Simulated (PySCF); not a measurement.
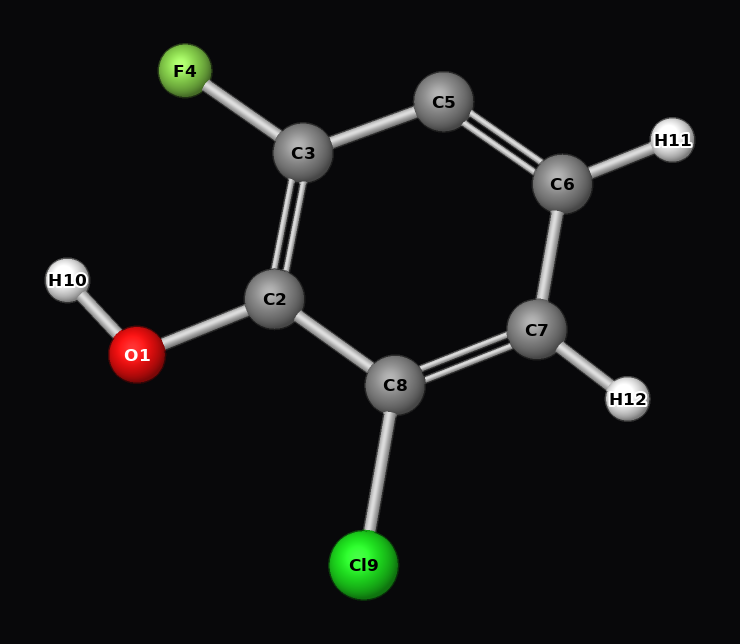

The questions are on Mulliken spin populations. State: neutral, doublet. Computed geometry: GFN2-xTB optimisation. No frequency run is at hand to confirm it as a minimum. Properties computed with UKS B3LYP, pcH-1 on C Cl F H O, non-relativistic (PySCF 2.14.0).

Which atom carries the largest spin population?

C5 (1.01 e).

Which atom has the lowest spin population?

C6 (−0.08 e); a negative value comes from spin polarisation.

List the Mulliken spin populations.

| atom | value (e) |
| --- | --- |
| O1 | 0.01 |
| C2 | 0.04 |
| C3 | −0.06 |
| F4 | 0.01 |
| C5 | 1.01 |
| C6 | −0.08 |
| C7 | 0.06 |
| C8 | −0.03 |
| Cl9 | 0.00 |
| H10 | 0.00 |
| H11 | 0.02 |
| H12 | 0.01 |

Mulliken values depend strongly on the basis set.

Time and hardware: the PySCF run behind this (12 atoms in its input) needed 78 s on one thread of Arm Neoverse V1, with a peak memory of 1.1 GiB. The host was shared, so the time is rough.
